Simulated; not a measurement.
**C3H2F4 (2,3,3,3-tetrafluoropropene): the electronic atomisation energy, rung by rung**

C3H2F4 has 9 atoms, charge 0, and is taken as a singlet. As SMILES, `C=C(F)C(F)(F)F`. The shape is that of a PBE0-D4/def2-TZVP optimisation.

Each level gives the electronic atomisation energy (eV). The values are calculated. Electronic energies at fixed atoms, without zero-point motion or spin-orbit coupling.

```
             level                    kind  program  value (eV)  CPU time (all runs)
    SVWN5/def2-SVP                     LDA  unnamed       48.87                5.8 s
     BLYP/def2-SVP                     GGA  unnamed       40.49                9.2 s
      PBE/def2-SVP                     GGA  unnamed       42.27                9.1 s
   r2SCAN/def2-SVP                meta-GGA  unnamed       40.49                 18 s
    B3LYP/def2-SVP           global hybrid  unnamed       39.93                 10 s
CAM-B3LYP/def2-SVP  range-separated hybrid  unnamed       40.57                 11 s
  wB97M-V/def2-SVP  range-separated hybrid  unnamed       40.77                 96 s
   B2PLYP/def2-SVP           double hybrid  unnamed       39.35                 16 s
      MP2/def2-SVP     perturbation theory  unnamed       39.10                5.5 s
     CCSD/def2-SVP   coupled cluster or CI  unnamed       37.12                 62 s
```

The values span 37.12 to 48.87 eV. CPU times are rough (shared hosts).

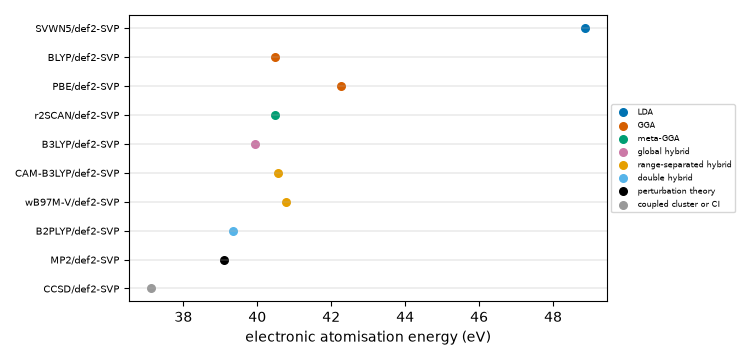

The values of the table, level by level.

Time and hardware: 39 timed runs behind this needed 0.02 to 92 s of wall time each (median 0.34 s), on one thread of Arm Neoverse V2. Launch command of the longest: `dft run molecule.yaml --threads 1 --pin off --max-ram 3480MiB --events-out events.jsonl --progress --plain --runs-dir runs`. The machines were shared, so the times are rough. The program was a development build.
